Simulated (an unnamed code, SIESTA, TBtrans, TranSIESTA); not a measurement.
# 4 layers of Li in Nb(100), on the host's in-plane sites (relaxed at zero bias, lead layers held): electron transport, part 4 of 5

A study of how the conductance of 4 layers of Li in Nb(100), on the host's in-plane sites (relaxed at zero bias, lead layers held) changes with the level of theory. The current runs along the third cell vector; the first and last atoms are layers of the leads.

SIESTA 5.4.2, the unnamed code, TranSIESTA 5.4.2 and TBtrans 5.4.2; PBE, numerical atomic orbitals (DZP), PseudoDojo norm-conserving files converted to PSML; other levels are named step by step (the session's first sound run).

So far, transmission at the Fermi level: step 3 (the same cell by plane waves, PBE) 0.584; step 6 (TBtrans, PBE PseudoDojo norm-conserving, case PBE, DZP) 0.613. Also open channels of the lead: step 6 2.68.

## (7) Self-consistent junction, 0 V, case basis SZ

This step: PBE, numerical atomic orbitals (SZ), PseudoDojo norm-conserving files converted to PSML; open system by non-equilibrium Green functions (TranSIESTA 5.4.2).

Changed here: basis SZ. A smaller basis is cheaper as a rule and a larger one more complete; the conductance shows what that is worth. The electrode was run again at this level first.

DEV.fdf

```
SystemLabel DEV
NumberOfAtoms 16
NumberOfSpecies 2
%block ChemicalSpeciesLabel
  1 41 Nb
  2 3 Li
%endblock ChemicalSpeciesLabel
LatticeConstant 1.0 Ang
%block LatticeVectors
  3.320000 0.000000 0.000000
  0.000000 3.320000 0.000000
  0.000000 0.000000 27.306338
%endblock LatticeVectors
AtomicCoordinatesFormat Ang
%block AtomicCoordinatesAndAtomicSpecies
  0.000000 0.000000 0.830000 1
  1.660000 1.660000 2.490000 1
  0.000000 0.000000 4.150000 1
  1.660000 1.660000 5.810000 1
  -0.000001 -0.000000 7.463041 1
  1.660000 1.660000 8.942204 1
  -0.000001 -0.000001 10.828860 2
  1.659999 1.660000 12.629144 2
  0.000003 0.000002 14.677057 2
  1.659999 1.660001 16.477472 2
  -0.000001 -0.000000 18.364090 1
  1.659999 1.660000 19.843567 1
  0.000000 0.000000 21.496338 1
  1.660000 1.660000 23.156338 1
  0.000000 0.000000 24.816338 1
  1.660000 1.660000 26.476338 1
%endblock AtomicCoordinatesAndAtomicSpecies
XC.Functional GGA
XC.Authors PBE
PAO.BasisSize SZ
PAO.EnergyShift 0.01 Ry
PAO.SplitNorm 0.15
Mesh.Cutoff 300 Ry
ElectronicTemperature 300 K
Spin non-polarized
MaxSCFIterations 200
SCF.MustConverge true
SCF.DM.Tolerance 0.002
SCF.H.Tolerance 0.03 eV
TS.SCF.DM.Tolerance 0.0001
TS.SCF.H.Tolerance 2.205e-04 Ry
SCF.Mixer.Method Pulay
SCF.Mixer.Weight 0.05
SCF.Mixer.History 10
WriteMullikenPop 1
PAO.Polarization.NonPerturbative true
%block kgrid.MonkhorstPack
  8 0 0 0.0
  0 8 0 0.0
  0 0 2 0.0
%endblock kgrid.MonkhorstPack
%block TS.Elecs
  Left
  Right
%endblock TS.Elecs
%block TS.Elec.Left
  HS ELEC.TSHS
  DM-init bulk
  chemical-potential Left
  semi-inf-direction -A3
  electrode-position 1
  bulk true
  Eta 0.0001 eV
  Out-of-core true
  tbt.Out-of-core false
%endblock TS.Elec.Left
%block TS.Elec.Right
  HS ELEC.TSHS
  DM-init bulk
  chemical-potential Right
  semi-inf-direction +A3
  electrode-position end -1
  bulk true
  Eta 0.0001 eV
  Out-of-core true
  tbt.Out-of-core false
%endblock TS.Elec.Right
%block TS.ChemPots
  Left
  Right
%endblock TS.ChemPots
%block TS.ChemPot.Left
  mu V/2
  contour.eq
    begin
      C-Left
      T-Left
    end
%endblock TS.ChemPot.Left
%block TS.Contour.C-Left
  part circle
  from -80.0 eV + V/2 to -10 kT + V/2
  points 40
  method g-legendre
%endblock TS.Contour.C-Left
%block TS.Contour.T-Left
  part tail
  from prev to inf
  points 10
  method g-fermi
%endblock TS.Contour.T-Left
%block TS.ChemPot.Right
  mu -V/2
  contour.eq
    begin
      C-Right
      T-Right
    end
%endblock TS.ChemPot.Right
%block TS.Contour.C-Right
  part circle
  from -80.0 eV - V/2 to -10 kT - V/2
  points 40
  method g-legendre
%endblock TS.Contour.C-Right
%block TS.Contour.T-Right
  part tail
  from prev to inf
  points 10
  method g-fermi
%endblock TS.Contour.T-Right
TS.Elecs.Neglect.Principal true
TS.Contours.Eq.Pole 2.5 eV
%block TS.Contours.nEq
  neq
%endblock TS.Contours.nEq
%block TS.Contour.nEq.neq
  part line
  from -|V|/2 - 5 kT to |V|/2 + 5 kT
  delta 0.02 eV
  method mid-rule
%endblock TS.Contour.nEq.neq
Diag.ParallelOverK true
SaveElectrostaticPotential true
DM.UseSaveDM true
SolutionMethod transiesta
TS.Voltage 0 eV
TS.SCF.dQ.Converge false
TS.Contours.nEq.Eta 0.005 eV
```

Started as:

```
OMP_NUM_THREADS=1 mpirun -n 4 siesta DEV.fdf > sz.scf0.out
```

The program printed:

```text
[...]
initatomlists: Number of atoms, orbitals, and projectors:     16   128   248
siesta: k-grid: Number of k-points = 77
ts: Voltage                                         =    0.0000 Volts
Attempting to read DM, EDM from TSDE file... Failed...
Attempting to read DM from file... Failed...
InitMesh: MESH = 36 x 36 x 288 = 373248
[...]
iscf     Eharris(eV)        E_KS(eV)     FreeEng(eV)     dDmax    Ef(eV) dHmax(eV)
[...]
ts-scf:   12   -26785.035364   -26785.038754   -26785.038754  0.001124 -3.757507  0.027272
[...]
ts-scf:   14   -26785.040438   -26785.039723   -26785.039723  0.000168 -3.757507  0.003703
ts-q:    63.113    51.156     0.872    51.156     0.872  0.124E-01
ts-scf:   15   -26785.039763   -26785.039748   -26785.039748  0.000020 -3.757507  0.000220
[...]
SCF Convergence by DM+H criterion
max |DM_out - DM_in|         :     0.0000197498
max |H_out - H_in|      (eV) :     0.0002202138
     Q(TS) - Q(dev)          :     0.0123833752
SCF cycle converged after 15 iterations
Total charge                  [Q]  :    168.01238
Excess charge                [dQ]  :  1.23834E-02
siesta:         Total =  -21099.973363
siesta:         Fermi =      -3.757507
Job completed
```

The open region is not held to a fixed charge; it ends 0.012 electron over neutrality, which is small.

## (8) T(E) at 0 V, case basis SZ

This step: PBE, numerical atomic orbitals (SZ), PseudoDojo norm-conserving files converted to PSML; open system by non-equilibrium Green functions (TBtrans 5.4.2).

TBT.fdf

```
TS.Voltage 0 eV
%block TBT.k
  16 0 0 0.0
  0 16 0 0.0
  0 0 1 0.0
%endblock TBT.k
%block TBT.Contour.line
  from -1.02 eV to 1.02 eV
  delta 0.04 eV
  method mid-rule
%endblock TBT.Contour.line
TBT.T.Bulk true
TBT.DOS.Gf true
TBT.T.Eig 0
TBT.Elecs.Eta 0.0001 eV
%include DEV.fdf
```

Started as:

```
OMP_NUM_THREADS=1 mpirun -n 4 tbtrans TBT.fdf > sz.tbt0.out
```

The program printed:

```text
[set-up: chosen lines alone; mixer, timer, moment and ruler lines and repeats of a warning are left out throughout]
                           *  WELCOME TO TBtrans  *
reinit: Reading from file TBT.fdf
reinit: System Label: DEV
tbt: Number of transport k-points = 130
tbt: Electronic temperature (reference)             =  300.0000 K
tbt: No applied bias
tbt:           >> Electrodes <<
tbt: >> Left
tbt:   Chemical shift                               =    0.000000 eV
tbt:   Electronic temperature                       =  300.000000 K
[...]
tbt:   Chemical shift                               =    0.000000 eV
tbt:   Electronic temperature                       =  300.000000 K
tbt:   Electrode self-energy imaginary Eta          =  0.1000E-03 eV
ts:              >> TBtrans contour <<
 Left principal cell is perfect!
 Right principal cell is perfect!
Region (8): [A]-device
  [ 5 -- 12 ]
  [ 1 -- 4 ]
  [ 5 -- 8 ]
  [ 13 -- 16 ]
  [ 9 -- 12 ]
Region (3): [TRI] device region
tbt: Estimated file size of DEV.TBT.nc: 3.321 MB
[...]
Currents (ensure entire Fermi function window):
Left -> Right, V [V] / I [A]:  0.00000     V /  0.00000     A
Left -> Right, V [V] / P [W]:  0.00000     V /  0.00000     W
```

One spin. Table of transmission by energy, zero at the Fermi level:

```
energy (eV)  transmission
     -1.000         0.463
     -0.880         0.461
     -0.760         0.380
     -0.640         0.421
     -0.520         0.558
     -0.400         0.579
     -0.280         0.701
     -0.160         0.766
     -0.120         0.783
     -0.040         0.708
      0.000         0.673
      0.040         0.637
      0.160         0.581
      0.280         0.532
      0.400         0.545
      0.520         0.532
      0.640         0.514
      0.760         0.419
      0.880         0.363
      0.960         0.398
      1.000         0.358
```

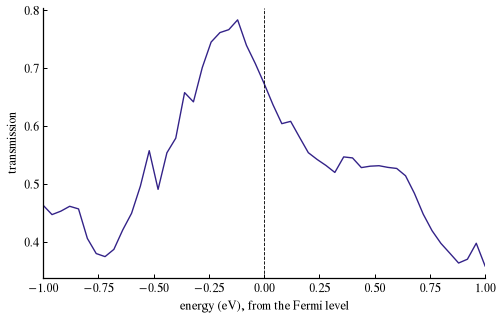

Transmission, plotted against energy.

The conductance is 0.673 G0, 10 % over that of the case PBE, DZP. Per area that is a resistance of 0.00211 Ω µm², or 1.62 fΩ m² once the contact resistance of the lead's 2.863 channels (thermal mean) is taken off.

## (9) The junction at zero bias

This step: PBE, numerical atomic orbitals (TZP), PseudoDojo norm-conserving files converted to PSML; open system by non-equilibrium Green functions (TranSIESTA 5.4.2).

Changed here: basis TZP, energy shift 0.002 Ry. A smaller basis is cheaper as a rule and a larger one more complete; the conductance shows what that is worth. The electrode was run again at this level first.

Changes to DEV.fdf since step 7:

```diff
@@ -34,4 +34,4 @@
 XC.Authors PBE
-PAO.BasisSize SZ
-PAO.EnergyShift 0.01 Ry
+PAO.BasisSize TZP
+PAO.EnergyShift 0.002 Ry
 PAO.SplitNorm 0.15
```

Started as:

```
OMP_NUM_THREADS=1 mpirun -n 4 siesta DEV.fdf > long.scf0.out
```

The program printed:

```text
[...]
initatomlists: Number of atoms, orbitals, and projectors:     16   328   248
siesta: k-grid: Number of k-points = 77
ts: Voltage                                         =    0.0000 Volts
Attempting to read DM, EDM from TSDE file... Failed...
Attempting to read DM from file... Failed...
InitMesh: MESH = 36 x 36 x 288 = 373248
[...]
iscf     Eharris(eV)        E_KS(eV)     FreeEng(eV)     dDmax    Ef(eV) dHmax(eV)
[...]
ts-scf:   56   -26777.305307   -26777.305061   -26777.305061  0.000210 -6.372845  0.000090
ts-q:    77.985    50.701    -5.872    50.701    -5.868  0.946E+00
ts-scf:   57   -26777.305711   -26777.305386   -26777.305386  0.000472 -6.372845  0.000068
ts-q:    77.985    50.701    -5.872    50.701    -5.868  0.946E+00
ts-scf:   58   -26777.305444   -26777.305415   -26777.305415  0.000155 -6.372845  0.000058
ts-q:    77.985    50.701    -5.872    50.701    -5.868  0.946E+00
ts-scf:   59   -26777.305377   -26777.305396   -26777.305396  0.000079 -6.372845  0.000035
[...]
SCF Convergence by DM+H criterion
max |DM_out - DM_in|         :     0.0000791089
max |H_out - H_in|      (eV) :     0.0000350391
     Q(TS) - Q(dev)          :     0.9458341633
SCF cycle converged after 59 iterations
Total charge                  [Q]  :    168.94583
Excess charge                [dQ]  :  9.45834E-01
siesta:         Total =  -21163.753173
siesta:         Fermi =      -6.372845
dhscf: Vacuum level (max, mean) = -366.478457 -369.650419 eV
Job completed
```

The run finished with changed settings (basis = "TZP" and shift = 0.002); it serves as a test.

At this level the orbitals reach past the neighbouring principal layer: couplings up to 0.056 eV are left out of the leads, which spoils their self-energies. A longer layer would mend it.

The two runs compared:

| quantity | this run | sound run | difference |
| --- | --- | --- | --- |
| orbitals | 328 | 252 | 76 |
| excess charge of the open region (e) | 0.946 | -0.00188 | 0.948 |

One result that differs is the excess charge of the open region, 0.946 e against -0.00188 e.

## (10) T(E) at 0 V

This step: PBE, numerical atomic orbitals (TZP), PseudoDojo norm-conserving files converted to PSML; open system by non-equilibrium Green functions (TBtrans 5.4.2).

TBT.fdf is that of step 8.

Started as:

```
OMP_NUM_THREADS=1 mpirun -n 4 tbtrans TBT.fdf > long.tbt0.out
```

The program printed:

```text
[set-up: chosen lines alone; mixer, timer, moment and ruler lines and repeats of a warning are left out throughout]
                           *  WELCOME TO TBtrans  *
reinit: Reading from file TBT.fdf
reinit: System Label: DEV
tbt: Number of transport k-points = 130
tbt: Electronic temperature (reference)             =  300.0000 K
tbt: No applied bias
tbt:           >> Electrodes <<
tbt: >> Left
tbt:   Chemical shift                               =    0.000000 eV
tbt:   Electronic temperature                       =  300.000000 K
tbt:   Electrode self-energy imaginary Eta          =  0.1000E-03 eV
tbt: >> Right
tbt:   Chemical shift                               =    0.000000 eV
tbt:   Electronic temperature                       =  300.000000 K
tbt:   Electrode self-energy imaginary Eta          =  0.1000E-03 eV
ts:              >> TBtrans contour <<
 Left principal cell is extending out with 1472 elements:
    Atom 4 connects with atom 1
    Orbital 84 connects with orbital 9
    Hamiltonian value: |H(84,9809)|@R=2 =  0.640E-01 eV
    Overlap          :  S(84,9809)|@R=2 = -0.125E-02
 Right principal cell is extending out with 1472 elements:
    Atom 1 connects with atom 4
    Orbital 9 connects with orbital 84
    Hamiltonian value: |H(9,19584)|@R=-2 =  0.640E-01 eV
    Overlap          :  S(9,19584)|@R=-2 = -0.125E-02
Region (8): [A]-device
  [ 5 -- 12 ]
  [ 1 -- 4 ]
  [ 5 -- 10 ]
  [ 13 -- 16 ]
  [ 7 -- 12 ]
Region (3): [TRI] device region
tbt: Estimated file size of DEV.TBT.nc: 8.381 MB
[...]
Currents (ensure entire Fermi function window):
Left -> Right, V [V] / I [A]:  0.00000     V /  0.00000     A
Left -> Right, V [V] / P [W]:  0.00000     V /  0.00000     W
```

The run finished with changed settings (basis = "TZP" and shift = 0.002); it serves as a test.

At this level the orbitals reach past the neighbouring principal layer: couplings up to 0.056 eV are left out of the leads, which spoils their self-energies. A longer layer would mend it.

The two runs compared:

```
                       quantity  this run  sound run  difference
transmission at the Fermi level   0.55143    0.61292     -0.0615
      open channels of the lead    2.9139     2.6802       0.234
               conductance (G₀)   0.54945    0.61029     -0.0608
    conductance per area (S/m²)  3.862e14   4.290e14     -4.3e13
```

One result that differs is the transmission at the Fermi level, 0.551 against 0.613.

## (11) Self-consistent junction, 0 V, case basis DZ

This step: PBE, numerical atomic orbitals (DZ), PseudoDojo norm-conserving files converted to PSML; open system by non-equilibrium Green functions (TranSIESTA 5.4.2).

Changed here: basis DZ. A smaller basis is cheaper as a rule and a larger one more complete; the conductance shows what that is worth. The electrode was run again at this level first.

Changes to DEV.fdf since step 9:

```diff
@@ -34,4 +34,4 @@
 XC.Authors PBE
-PAO.BasisSize TZP
-PAO.EnergyShift 0.002 Ry
+PAO.BasisSize DZ
+PAO.EnergyShift 0.01 Ry
 PAO.SplitNorm 0.15
```

Started as:

```
OMP_NUM_THREADS=1 mpirun -n 4 siesta DEV.fdf > dz.scf0.out
```

The program printed:

```text
[...]
initatomlists: Number of atoms, orbitals, and projectors:     16   204   248
siesta: k-grid: Number of k-points = 77
ts: Voltage                                         =    0.0000 Volts
Attempting to read DM, EDM from TSDE file... Failed...
Attempting to read DM from file... Failed...
InitMesh: MESH = 36 x 36 x 288 = 373248
[...]
iscf     Eharris(eV)        E_KS(eV)     FreeEng(eV)     dDmax    Ef(eV) dHmax(eV)
[...]
ts-scf:   18   -26694.323227   -26694.321907   -26694.321907  0.000215 -4.315719  0.001319
[...]
ts-scf:   20   -26694.330346   -26694.327826   -26694.327826  0.000132 -4.315719  0.001861
ts-q:    62.950    51.141     0.962    51.141     0.962  0.152E-01
ts-scf:   21   -26694.332354   -26694.330096   -26694.330096  0.000036 -4.315719  0.000430
[...]
SCF Convergence by DM+H criterion
max |DM_out - DM_in|         :     0.0000362950
max |H_out - H_in|      (eV) :     0.0004298359
     Q(TS) - Q(dev)          :     0.0151743951
SCF cycle converged after 21 iterations
Total charge                  [Q]  :    168.01517
Excess charge                [dQ]  :  1.51744E-02
siesta:         Total =  -21110.298880
siesta:         Fermi =      -4.315719
Job completed
```

The open region is not held to a fixed charge; it ends 0.015 electron over neutrality, which is small.

## (12) Transmission at zero bias, case basis DZ

This step: PBE, numerical atomic orbitals (DZ), PseudoDojo norm-conserving files converted to PSML; open system by non-equilibrium Green functions (TBtrans 5.4.2).

TBT.fdf is that of step 10.

Started as:

```
OMP_NUM_THREADS=1 mpirun -n 4 tbtrans TBT.fdf > dz.tbt0.out
```

The program printed:

```text
[set-up: chosen lines alone; mixer, timer, moment and ruler lines and repeats of a warning are left out throughout]
                           *  WELCOME TO TBtrans  *
reinit: Reading from file TBT.fdf
reinit: System Label: DEV
tbt: Number of transport k-points = 130
tbt: Electronic temperature (reference)             =  300.0000 K
tbt: No applied bias
tbt:           >> Electrodes <<
tbt: >> Left
tbt:   Chemical shift                               =    0.000000 eV
tbt:   Electronic temperature                       =  300.000000 K
[...]
tbt:   Chemical shift                               =    0.000000 eV
tbt:   Electronic temperature                       =  300.000000 K
tbt:   Electrode self-energy imaginary Eta          =  0.1000E-03 eV
ts:              >> TBtrans contour <<
 Left principal cell is perfect!
 Right principal cell is perfect!
Region (8): [A]-device
  [ 5 -- 12 ]
  [ 1 -- 4 ]
  [ 5 -- 8 ]
  [ 13 -- 16 ]
  [ 9 -- 12 ]
Region (3): [TRI] device region
tbt: Estimated file size of DEV.TBT.nc: 5.244 MB
[...]
Currents (ensure entire Fermi function window):
Left -> Right, V [V] / I [A]:  0.00000     V /  0.00000     A
Left -> Right, V [V] / P [W]:  0.00000     V /  0.00000     W
```

One spin. Table of transmission by energy, zero at the Fermi level:

```
energy (eV)  transmission
     -1.000         0.368
     -0.840         0.429
     -0.800         0.435
     -0.680         0.475
     -0.640         0.483
     -0.520         0.413
     -0.400         0.483
     -0.240         0.645
     -0.080         0.712
      0.000         0.698
      0.080         0.725
      0.240         0.593
      0.400         0.553
      0.520         0.492
      0.680         0.426
      0.840         0.338
      1.000         0.282
```

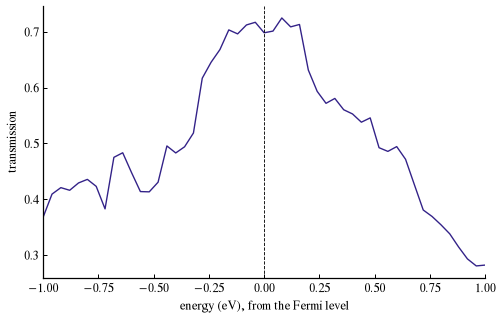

Transmission, plotted against energy.

The conductance is 0.706 G0, 16 % over that of the case PBE, DZP. Per area that is a resistance of 0.00201 Ω µm², or 1.50 fΩ m² once the contact resistance of the lead's 2.786 channels (thermal mean) is taken off.

## (13) The junction at zero bias, case basis TZP

This step: PBE, numerical atomic orbitals (TZP), PseudoDojo norm-conserving files converted to PSML; open system by non-equilibrium Green functions (TranSIESTA 5.4.2).

Changed here: basis TZP. A smaller basis is cheaper as a rule and a larger one more complete; the conductance shows what that is worth. The electrode was run again at this level first.

Changes to DEV.fdf since step 11:

```diff
@@ -34,3 +34,3 @@
 XC.Authors PBE
-PAO.BasisSize DZ
+PAO.BasisSize TZP
 PAO.EnergyShift 0.01 Ry
```

Started as:

```
OMP_NUM_THREADS=1 mpirun -n 4 siesta DEV.fdf > tzp.scf0.out
```

The program printed:

```text
[...]
initatomlists: Number of atoms, orbitals, and projectors:     16   328   248
siesta: k-grid: Number of k-points = 77
ts: Voltage                                         =    0.0000 Volts
Attempting to read DM, EDM from TSDE file... Failed...
Attempting to read DM from file... Failed...
InitMesh: MESH = 36 x 36 x 288 = 373248
[...]
iscf     Eharris(eV)        E_KS(eV)     FreeEng(eV)     dDmax    Ef(eV) dHmax(eV)
[...]
ts-scf:   33   -26704.023871   -26704.025811   -26704.025811  0.000126 -4.335425  0.002812
[...]
ts-scf:   35   -26704.015590   -26704.021636   -26704.021636  0.000122 -4.335425  0.000947
ts-q:    62.816    50.366     1.408    50.366     1.409 -0.180E-02
ts-scf:   36   -26704.020789   -26704.021213   -26704.021213  0.000015 -4.335425  0.000629
[...]
SCF Convergence by DM+H criterion
max |DM_out - DM_in|         :     0.0000149481
max |H_out - H_in|      (eV) :     0.0006292469
     Q(TS) - Q(dev)          :    -0.0017969579
SCF cycle converged after 36 iterations
Total charge                  [Q]  :    167.99820
Excess charge                [dQ]  : -1.79696E-03
siesta:         Total =  -21114.028193
siesta:         Fermi =      -4.335425
Job completed
```

The open region is not held to a fixed charge; it ends 0.0018 electron under neutrality, which is small.

(Part 4 of 5 ends here.)

[Logs are printed without paths, hosts, clocks, repeated set-up lines and the standing remarks that a program may print on its own settings, such as how far it seeks lower states.]

[Hosts, paths, dates, database ids (printed as entryN), source tags and the programs' standing remarks are cut or masked in the printed files.]

[The hand estimate by Mott's formula is printed only where it lies within 25 % of the full integral.]
